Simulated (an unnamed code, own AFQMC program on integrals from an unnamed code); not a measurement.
# SbH₃+ (quartet): AFQMC on the coupled-cluster ladder, def2-SVP, part 2 of 2

unnamed code, Gaussian basis, and an in-house AFQMC program on its integrals; all values are calculated; def2-SVP, frozen cores. Earlier steps stand in the parts before.

### 13 Phaseless AFQMC, single-determinant trial on UHF

It reads the integrals that the CCSD(T) run on this determinant wrote.

Run with:

```sh
$ afqmc ham --method phaseless --trial hf --walkers 120 --populations 1 --least-time 40 --time-step 0.005 --steps-per-block 20 --equilibration-blocks 112 --max-blocks 600 --target-error 0.0009600000000000001 --factor-cut 1e-05 --start spin_pure --seed 2921 --taylor-order 6
```

What it wrote:

```text
orbitals 32  electrons 5 2  factors 263 of 487
reference energy -240.38669241 Eh
CCSD correlation -0.09842097 Eh in 16 cycles, weight of the determinant in the CISD state 0.9054
energy of the start -240.386823 Eh
 block  time / (1/Eh)  mean weight  energy / Eh
     1     0.100  1.0001  -240.400487
     2     0.200  1.0014  -240.412459
     3     0.300  1.0000  -240.424394
     4     0.400  1.0015  -240.431906
     5     0.500  1.0012  -240.439738
     6     0.600  0.9987  -240.446084
     7     0.700  1.0005  -240.449213
     8     0.800  1.0005  -240.453258
     9     0.900  1.0004  -240.456083
    10     1.000  1.0008  -240.458686
    13     1.300  1.0003  -240.460265
    25     2.500  0.9985  -240.486969
    37     3.700  1.0000  -240.475504
    49     4.900  1.0006  -240.470930
    61     6.100  0.9991  -240.493510
    73     7.300  1.0008  -240.487434
    85     8.500  1.0009  -240.488148
    97     9.700  0.9994  -240.500386
   109    10.900  1.0006  -240.495119
   121    12.100  0.9997  -240.480941
   133    13.300  0.9996  -240.484002
   145    14.500  0.9989  -240.484479
   157    15.700  0.9997  -240.484073
   169    16.900  0.9994  -240.479537
   181    18.100  0.9990  -240.474541
   193    19.300  1.0012  -240.491164
   205    20.500  0.9998  -240.487216
   217    21.700  0.9999  -240.492664
   229    22.900  0.9977  -240.493654
   241    24.100  1.0013  -240.482757
   253    25.300  1.0000  -240.483267
   265    26.500  0.9979  -240.481521
   277    27.700  0.9999  -240.479751
   289    28.900  1.0001  -240.485955
   301    30.100  1.0011  -240.487390
   313    31.300  0.9997  -240.488566
   325    32.500  0.9996  -240.496135
   337    33.700  1.0004  -240.474591
   349    34.900  1.0000  -240.492488
   361    36.100  1.0003  -240.480698
   373    37.300  0.9995  -240.482833
   385    38.500  1.0003  -240.482745
   397    39.700  0.9998  -240.479690
   409    40.900  1.0002  -240.486695
   421    42.100  1.0010  -240.487434
   433    43.300  1.0010  -240.474172
   445    44.500  1.0012  -240.489477
   457    45.700  1.0024  -240.486429
   469    46.900  0.9995  -240.487006
   481    48.100  1.0016  -240.486442
   493    49.300  0.9996  -240.497063
   505    50.500  0.9995  -240.477954
blocks merged  error / Eh  count
     1  0.000331  400
     2  0.000439  200
     4  0.000566  100
     8  0.000708  50
    16  0.000825  25
    32  0.000914  12
energy -240.484626 +/- 0.000825 Eh
```

Energy -6543.9200 ± 0.0225 eV. Caveats: constraint bias not in the error.

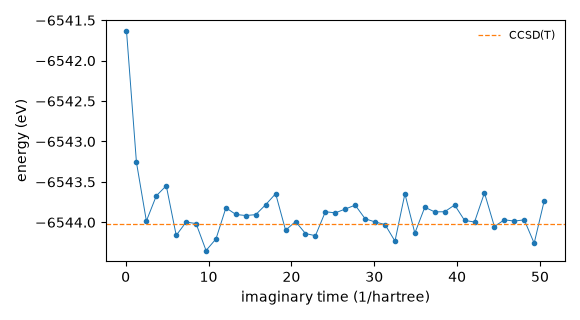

Block energies along the walk.

### 14 Free-projection AFQMC, CISD trial on UHF

It reads the integrals that the CCSD(T) run on this determinant wrote.

Run with:

```sh
$ afqmc ham --method free --trial cisd --walkers 60 --time-step 0.03 --max-blocks 80 --target-error 0.00032 --factor-cut 1e-05 --seed 3938 --times 0,0.3,0.6,1.2,1.8,2.4,3.6,4.8,6 --taylor-order 8
```

What it wrote:

```text
orbitals 32  electrons 5 2  factors 263 of 487
reference energy -240.38669241 Eh
CCSD correlation -0.09842097 Eh in 16 cycles, weight of the determinant in the CISD state 0.9054
repeat  energy at the last time / Eh  error
    10  -240.489197  0.000758
    20  -240.489630  0.000447
    30  -240.489776  0.000358
    40  -240.489509  0.000312
time / (1/Eh)  energy / Eh  error  mean overlap
  0.00  -240.485173  0.000050  1.1056
  0.30  -240.487057  0.000110  1.1019
  0.60  -240.487951  0.000124  1.0939
  1.20  -240.488526  0.000122  1.1020
  1.80  -240.489230  0.000136  1.0918
  2.40  -240.489156  0.000189  1.1063
  3.60  -240.489438  0.000146  1.1143
  4.80  -240.489618  0.000194  1.1192
  6.00  -240.489502  0.000305  1.1425
energy -240.489502 +/- 0.000305 Eh
```

Energy -6544.0527 ± 0.0083 eV. Caveats: remainder of the start not in the error.

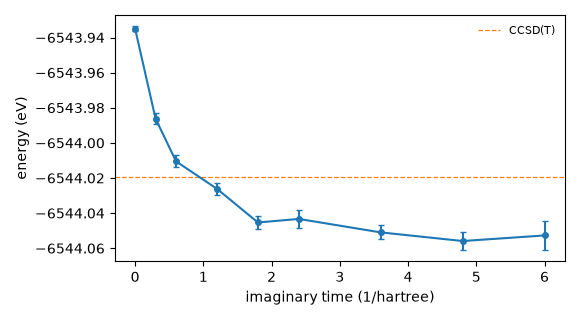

Energy against projection time, with error bars.

### 15 Free-projection AFQMC, CISD trial on UHF (settings varied)

It reads the integrals that the CCSD(T) run on this determinant wrote.

Run with:

```sh
$ afqmc ham --method free --trial cisd --walkers 200 --time-step 0.02 --max-blocks 60 --target-error 0.00064 --factor-cut 1e-05 --seed 3361 --times 0.0,0.2,0.4,0.8,1.2 --taylor-order 4
```

What it wrote:

```text
orbitals 32  electrons 5 2  factors 263 of 487
reference energy -240.38669241 Eh
CCSD correlation -0.09842097 Eh in 16 cycles, weight of the determinant in the CISD state 0.9054
repeat  energy at the last time / Eh  error
    10  -240.488877  0.000178
    20  -240.488638  0.000111
    30  -240.488664  0.000081
time / (1/Eh)  energy / Eh  error  mean overlap
  0.00  -240.485134  0.000027  1.1046
  0.20  -240.486534  0.000046  1.1001
  0.40  -240.487345  0.000052  1.1045
  0.80  -240.488295  0.000062  1.0995
  1.20  -240.488669  0.000078  1.1083
energy -240.488669 +/- 0.000078 Eh
```

Energy -6544.0300 ± 0.0021 eV. The run doesn't count as converged. Caveats: remainder of the start not in the error; start not forgotten.

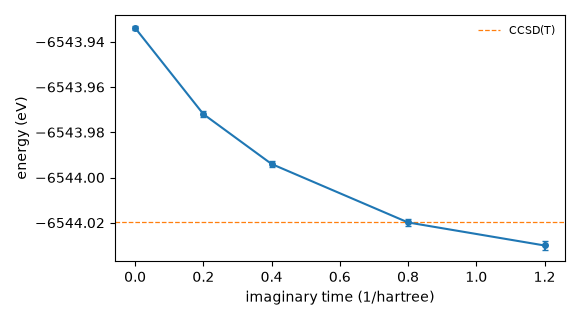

Energy against projection time, with error bars.

### 16 AFQMC on the ladder

On the UHF determinant, counted from CCSDT(Q) (a yardstick, not exact):

```tsv
level	energy (eV)	from CCSDT(Q) (kcal/mol)	statistical error (kcal/mol)
HF	-6541.2551	+65.62	
MP2	-6543.2750	+19.04	
CCSD	-6543.9333	+3.86	
CCSD(T)	-6544.0197	+1.87	
CCSDT(Q)	-6544.1009	0.00	
Phaseless AFQMC, CISD trial, step 0.005, 60 walkers	-6544.0479	+1.22	0.19
Phaseless AFQMC, single-determinant trial, step 0.005, 120 walkers	-6543.9200	+4.17	0.52
Free-projection AFQMC, CISD trial, step 0.03, 60 walkers	-6544.0527	+1.11	0.19
```

The functionals' totals stand on their own zeros and serve differences with other points: PBE -6568.408 eV; r2SCAN -6571.155 eV; PBE0 -6568.705 eV; B3LYP -6570.843 eV; wB97M-V -6566.873 eV; B2PLYP -6560.497 eV.

### 17 Summary of results

This closing draws on all 2 parts.

| quantity | value |
| --- | --- |
| CCSD(T) on UHF from CCSDT(Q) | +1.87 kcal/mol |
| Phaseless AFQMC, CISD trial on UHF from CCSDT(Q) | +1.22 ± 0.19 kcal/mol |
| Phaseless AFQMC, single-determinant trial on UHF from CCSDT(Q) | +4.17 ± 0.52 kcal/mol |
| Free-projection AFQMC, CISD trial on UHF from CCSDT(Q) | +1.11 ± 0.19 kcal/mol |

What this shows: On UHF the phaseless walk with the CISD trial lies +1.22 kcal/mol from CCSDT(Q), 6 times its error bar. A single-determinant trial moves the result by +2.95 kcal/mol. Free projection has no constraint; at the last time it gives +1.11 ± 0.19 kcal/mol, and from a start that isn't spin pure other spins can mix in. Error bars are statistical and leave out the constraint, the time step and what remains of the start. Sb carries a core potential, and spin-orbit coupling is left out.
